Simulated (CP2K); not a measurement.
Methyl vinyl ketone has these distinct C atoms: C1 (bonded to C and 2 H), C2 (bonded to 2 C and H), C3 (bonded to 2 C and O) and C4 (bonded to C and 3 H).

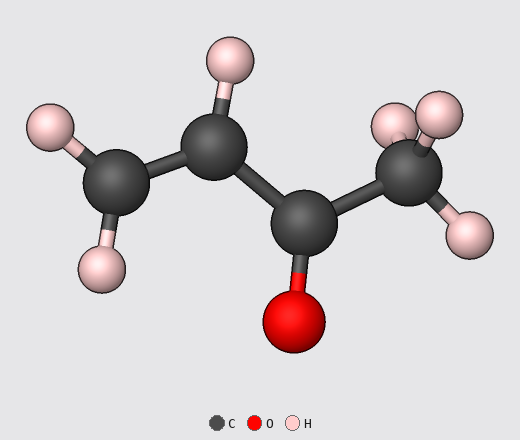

The molecule (carbon dark grey, oxygen red, hydrogen pink).

```xyz
11

C    -2.0229   -0.0760    0.3580
C    -0.8352   -0.1788   -0.2529
C     0.4309    0.2481    0.4192
C     1.7104    0.0242   -0.3572
O     0.4328    0.7505    1.5430
H    -2.0776    0.3309    1.3691
H    -2.9474   -0.3898   -0.1255
H    -0.7578   -0.5874   -1.2631
H     1.8338   -1.0474   -0.5788
H     2.5698    0.3848    0.2162
H     1.6631    0.5410   -1.3280
```

Their partial C K spectra (CP2K XAS_TDP, all-electron GAPW, PBEh(45%), aug-cc-pVDZ, TDA, GW2X-corrected core level, no relativity) are given in random order, each times the number of alike atoms.

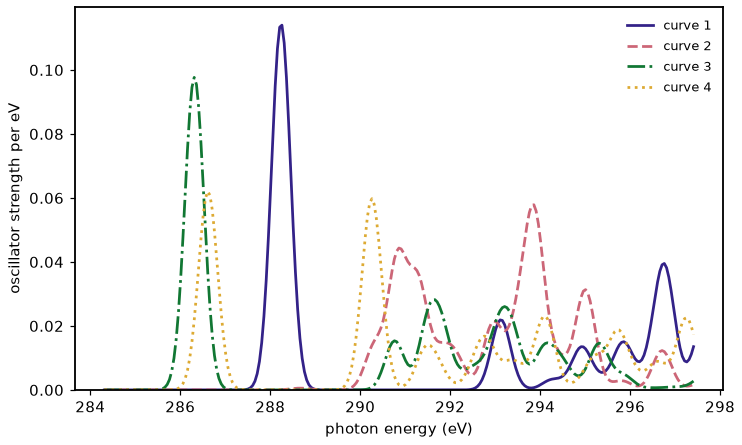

Gaussian full width 0.5 eV, oscillator strength per eV, alike atoms added, rows of zeros left out.

Which curve belongs to which atom?

Curve 1: C3 (bonded to 2 C and O), leading line at 288.24 eV (f = 0.061 an atom), ionisation energy 295.12 eV, term value 6.88 eV. Curve 2: C4 (bonded to C and 3 H), leading line at 290.83 eV (f = 0.021 an atom), ionisation energy 292.53 eV, term value 1.70 eV. Curve 3: C1 (bonded to C and 2 H), leading line at 286.31 eV (f = 0.052 an atom), ionisation energy 292.77 eV, term value 6.46 eV. Curve 4: C2 (bonded to 2 C and H), leading line at 286.62 eV (f = 0.033 an atom), ionisation energy 292.42 eV, term value 5.80 eV. The leading line of an atom is its first one with 35 % of the strongest within 2.5 eV of its lowest line over the strength cut. A line lies at the core ionisation energy, which rises as an atom loses charge to its neighbours or to a π system, less the term value, which is large for a low π* or σ* orbital with weight on that atom.

Run time: 34 s on 2 threads of Arm Neoverse V1, shared host (CP2K, core-level spectrum, PBEh(45%), all-electron, C4H6O, 11 atoms, basis aug-cc-pVDZ).

[Banner, clock and machine lines of the logs are left out without a mark of their own.]

[Logs are printed without paths, hosts, clocks, repeated set-up lines and the standing remarks that a program may print on its own settings, such as how far it seeks lower states.]

[Hosts, paths, dates, database ids (printed as entryN), source tags and the programs' standing remarks are cut or masked in the printed files.]
